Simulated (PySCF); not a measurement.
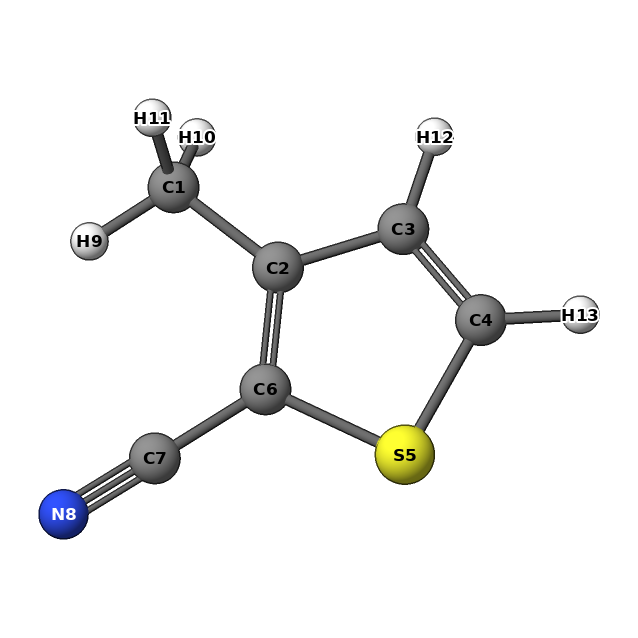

The questions are on isotropic NMR shieldings of the H atoms. Computed geometry: PBE0-D3(BJ)/def2-SVP optimisation. No frequency run is at hand to confirm it as a minimum. Method: GIAO PBE0/pcSseg-1 NMR shielding, non-relativistic, IEF-PCM chloroform (PySCF 2.14.0).

List the isotropic NMR shieldings of the H atoms.

```
atom  σ (ppm)
  H9    28.49
 H10    28.64
 H11    28.69
 H12    24.00
 H13    23.62
```

The PBE0/pcSseg-1 NMR shielding run behind this (13 atoms in its input) needed 17 s on one thread of AMD EPYC 7R43, with a peak memory of 0.87 GiB. The host was shared, so the time is rough.
